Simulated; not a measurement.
System: Nb.

```
Nb
1.0
     3.30000    0.00000    0.00000
     0.00000    3.30000    0.00000
     0.00000    0.00000    3.30000
Nb
2
Direct
  0.00000 0.00000 0.00000
  0.50000 0.50000 0.50000
```

Space group Im-3m; started from the bcc prototype; computed without spin polarisation.

Level of theory: DFT r2SCAN, scalar-relativistic, plane waves, PAW.

**What can the converged valence pseudo-density and electron localisation function tell about the bonding?**

Nb–Nb (2.86 Å): ρ at the midpoint is about 0.28 e/Å³; the ELF is about 0.25 at the midpoint; no localised pair shows between them.

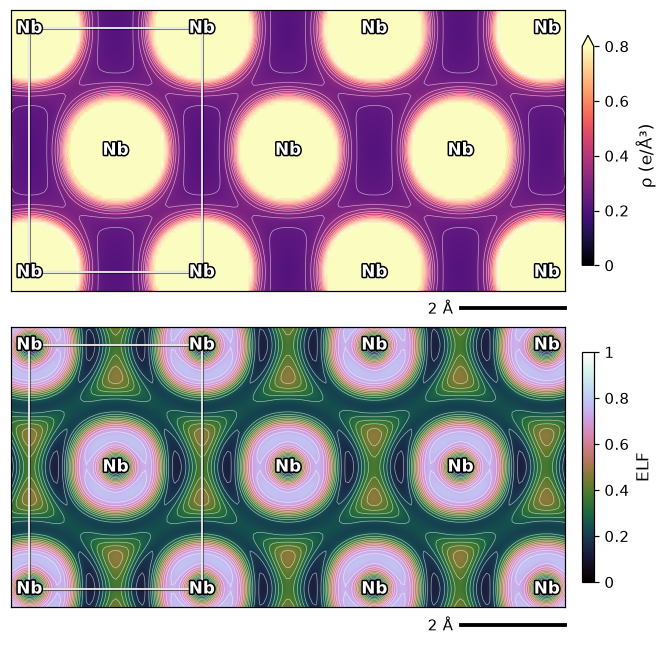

Computed valence pseudo-density and electron localisation function on the (101) plane of the conventional cell, in this order. 

The density is the valence pseudo-density of a PAW calculation; it isn't the true density close to the nuclei.

The r2SCAN single point behind this took 3.3 s of wall time on 4 threads of Arm Neoverse V1, with a peak memory of 0.38 GiB. The host was shared, and the program was a development build.
